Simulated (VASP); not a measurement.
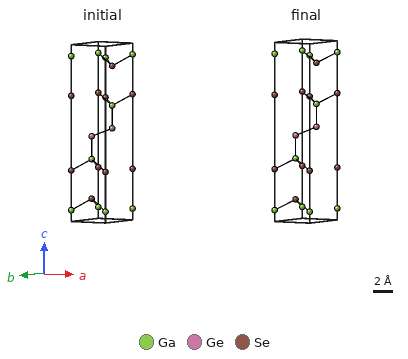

The structure of crystalline Ga2GeSe2 (a generated structure, set up in P-3m1) before (left) and after (right) a relaxation, at one scale.

A ball-and-stick model of the cell of the calculation, seen from a free direction.

The run lets cell and atoms move.

These are results of VASP, Kohn-Sham DFT of a periodic cell, PBE, VASP PAW PBE potentials, recommended, not measurements.

The input:
```
SYSTEM = Ga2GeSe2
ALGO     = Fast           ! electronic algorithm
EDIFF    = 1E-4           ! SCF threshold, eV
EDIFFG   = -0.08          ! ionic threshold
ENCUT    = 520            ! plane-wave cutoff, eV
GGA      = PE             ! functional
IBRION   = 2              ! ionic algorithm
ISIF     = 3              ! what is computed and relaxed
ISMEAR   = 0              ! smearing method
LASPH    = .True.         ! aspherical terms in the spheres
LCHARG   = .False.        ! write CHGCAR
LREAL    = Auto         
LWAVE    = .False.        ! write WAVECAR
NELM     = 60             ! most SCF steps
NSW      = 24             ! ionic steps
PREC     = Normal         ! precision mode
SIGMA    = 0.15           ! smearing width, eV
```

Run as
```bash
cat potpaw_PBE.64/Ga_d/POTCAR potpaw_PBE.64/Ge_d/POTCAR potpaw_PBE.64/Se/POTCAR > POTCAR
mpirun -np 1 vasp_std > vasp.out
```

Question: Describe what moved and what it gained.

Answer: The relaxation stopped without meeting its thresholds, so the last structure isn't shown to be converged. The energy falls by 0.174 eV per cell of the calculation in 23 geometry steps. Largest force component: 0.7 eV/Å at the start, 0.054 eV/Å at the end. The pressure goes from 2.16 to 0.65 GPa. The largest moves relative to the cell, 0.11 Å, are those of Se atoms. Largest moves by element: Se 0.11 Å, Ge 0.03 Å, Ga 0.01 Å. The volume changes by +6.0 %, with a = b 3.850 → 3.936 Å (+2.2 %), c 19.000 → 19.265 Å (+1.4 %). Among the contacts that change: Ge–Ge 2.362 → 2.431 Å, Ga–Ga 2.432 → 2.459 Å, Ga–Ge 2.451 → 2.470 Å, Ga–Se 2.507 → 2.522 Å. Bond angles that change, for instance: Se–Ga–Se 99.9° → 102.6°, Ga–Se–Ga 99.9° → 102.6°, Ga–Ga–Se 117.9° → 115.7°. The space group stays P-3m1 (No. 164). It ran on 1 thread of AMD EPYC 7R13 Processor (Zen 3) (shared host).

Limits of the set-up: layers or molecules are held without a dispersion correction, so their spacing is unreliable.

Run time: the PBE cell relaxation behind this (10 atoms in its input) lasted 12 min of wall time on one MPI rank of AMD EPYC 7R13 (Zen 3). The machine was shared with other jobs, which can slow a run.
